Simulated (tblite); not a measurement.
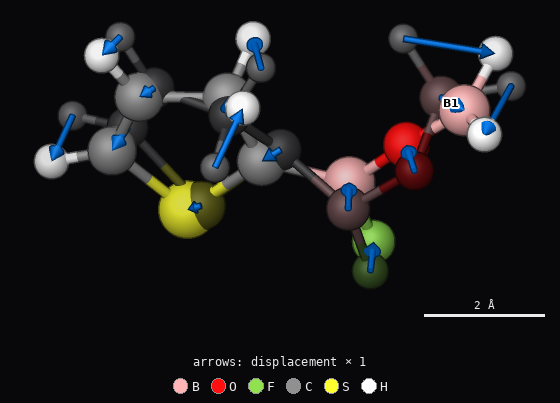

A relaxation of C₄H₆B₂FOS (multiplicity 2). The starting structure is drawn faded, the final one solid; blue arrows show the displacements, at their true length. The two geometries are superimposed by the best rigid fit.

A ball-and-stick model, seen at a tilt.

All numbers below come from GFN2-xTB geometry optimisation, gas phase (tblite). 

### Which element moves most?

Hydrogen: up to 1.94 Å, against 0.82 Å for oxygen.

### What did the optimiser do to the structure, and how much energy did it gain?

The largest move after the best rigid fit is that of an H atom, 1.94 Å. Largest moves by element: H 1.94 Å, O 0.82 Å, B 0.80 Å, F 0.74 Å, C 0.55 Å, S 0.25 Å. Some distances before and after: B–O 1.459 → 1.298 Å, B–O 1.458 → 1.325 Å, C–S 1.847 → 1.730 Å, B–F 1.452 → 1.356 Å. Among the angles between lasting bonds that change: B–O–B 112.7° → 177.2°, C–C–S 96.8° → 111.2°, B–C–S 110.0° → 123.3°. After 120 geometry steps the energy has fallen by 3.111 eV. The run took 0.85 s on 1 thread of Arm Neoverse V1 (shared host).
